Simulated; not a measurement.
CHClGeNO: single-point calculation

System: CHClGeNO, multiplicity 2, SMILES O=C=[N][GeH][Cl].
Method: UKS r2SCAN-D4/def2-SVP.

Figures and captions count atoms from 1; the log counts them from 0 in places.

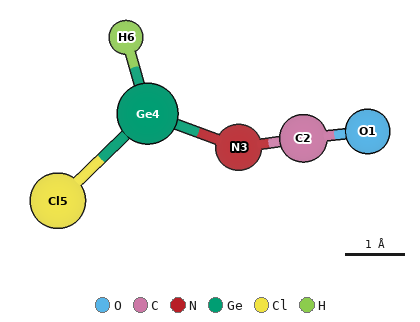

*The structure as given in the input (ball-and-stick view, seen on its broad side; atoms are numbered from 1 in the order of the input). Sticks mark near contacts.*

## The input
```yaml
crystal:
  periodic: [false, false, false]
  atoms:
    - { symbol: O, position_ang: [0.786741, -1.176149, -2.216778] }
    - { symbol: C, position_ang: [0.216335, -0.713981, -1.30456] }
    - { symbol: "N", position_ang: [-0.434135, -0.285596, -0.374487] }
    - { symbol: Ge, position_ang: [0.07236, 1.1201, 0.679872] }
    - { symbol: Cl, position_ang: [-0.588484, 0.680267, 2.70538] }
    - { symbol: H, position_ang: [-0.753691, 2.324401, 0.159358] }
magnetization:
  spin_polarized: true
  initial_magnetization: 1
basis:
  gaussian: { orbitals: def2-SVP }
hamiltonian:
  xc: r2scan
  dispersion: d4
output:
  forces: true
```

Launched with:
```bash
dft run input.yaml --threads 1 --pin off --max-ram 2560MiB --backend cpu --events-out ev --progress --plain --runs-dir out
```

## The program's output
```
Engine: dft, aarch64-unknown-linux-gnu
Functional definition: r2SCAN
  parameter k0 = 0.174
  parameter k1 = 0.065
  parameter a1 = 4.9479
  exchange = r2scan_x(k0 = k0, k1 = k1, a1 = a1)
  correlation = r2scan_c
1077 factors; their error is unknown
mean field evaluation 1: about -73608.5778 eV, gradient 3.8e1 eV
mean field evaluation 2: about -73586.2882 eV, gradient 7.5e1 eV
mean field evaluation 4: about -73614.0752 eV, gradient 2.9e0 eV
mean field evaluation 8: about -73614.1265 eV, gradient 2.2e-1 eV
mean field evaluation 16: about -73614.0611 eV, gradient 6.6e-4 eV
mean field -73614.06111540 eV, -2705.2668485883 hartree, gradient 8.7e-5 eV, S^2 0.753071; 0 other end points of the search recorded, 0 dependent functions left out
the calculation of the forces begins
reference -73614.06112370 eV, -2705.2668488931 hartree; 36, 35 occupied and 61, 62 virtual orbitals, 1077 factors
Total energy: -73614.09838417 eV, -2705.2682181901 hartree
Atom 0 at     0.786741    -1.176149    -2.216778 Å, force    -0.049238     0.025462     0.077613 eV/Å
Atom 1 at     0.216335    -0.713981    -1.304560 Å, force     0.249153    -0.643113    -0.843089 eV/Å
Atom 2 at    -0.434135    -0.285596    -0.374487 Å, force    -0.136083     0.062528     0.288440 eV/Å
Atom 3 at     0.072360     1.120100     0.679872 Å, force    -0.041878     0.436826     0.568862 eV/Å
Atom 4 at    -0.588484     0.680267     2.705380 Å, force     0.014042     0.010010    -0.151089 eV/Å
Atom 5 at    -0.753691     2.324401     0.159358 Å, force    -0.035995     0.108286     0.059264 eV/Å
Dipole moment:     0.117238     0.342326    -0.061945 e Å
```

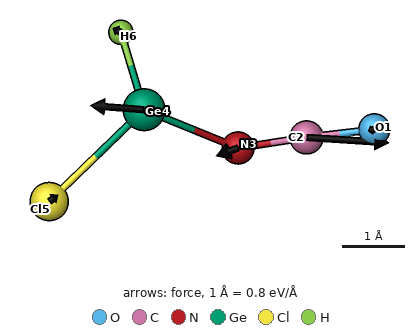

*Forces on the atoms as black arrows (ball-and-stick view, seen at a tilt; atoms are numbered from 1 in the order of the input).*

The largest act on C2 (1.09 eV/Å); Ge4 (0.72 eV/Å). The geometry is not a stationary point of this energy.

## Summary

- outcome: converged
- total energy: −73614.0984 eV
- mean-field energy: −73614.0611 eV
- ⟨S²⟩: 0.753
- largest force (length of the vector): 1.089 eV/Å
- hardware: 1 thread of Arm Neoverse N1, 98 GiB of memory available, shared host
- wall time: 22 s
- peak memory: 0.2 GiB
